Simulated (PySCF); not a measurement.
GaCl2(NCS) (CCl2GaNS).

Method: PBE/def2-SVPD; geometry: GFN2-xTB; program: PySCF. No frequency check shows the geometry to be a minimum. GFN2-xTB bond lengths at metals and heavier atoms can be off by up to 0.1 Å and shapes distorted, which carries into these values.

Coordinates in Å:

```
Ga1     -0.7896   -0.0009    0.0000
Cl2     -1.6449   -1.8853    0.0000
Cl3     -1.7139    1.8492    0.0000
N4       1.0470    0.0550    0.0000
C5       2.2485    0.0258    0.0000
S6       3.7974    0.0064    0.0000
```

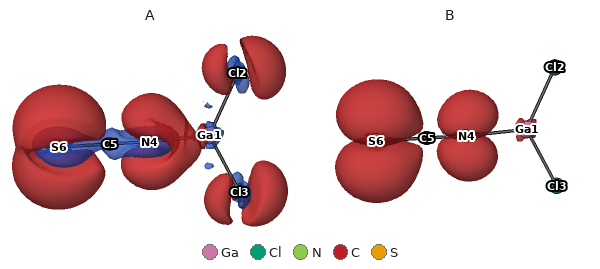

The Fukui function f⁻ from two separate SCF calculations and the density of the HOMO, at ±0.01 e/Å³ (red positive, blue negative).

Which panel is which, and how good is the frozen-orbital picture?

Answer. A is f⁻ (it has negative regions), B the HOMO density. The HOMO lies on S6 (62 %), N4 (24 %) and C5 (9 %); f⁻ (Hirshfeld-condensed) is largest on S6 (0.44); the vertical ionisation energy is 9.54 eV (the stability of the cation's solution wasn't checked). Relaxation shifts 29 % of the electron between atoms. The orbital energy is −6.54 eV.

Cost of the run: 10 min on 1 thread of Arm Neoverse V1, on a shared host, peak memory 0.71 GiB.
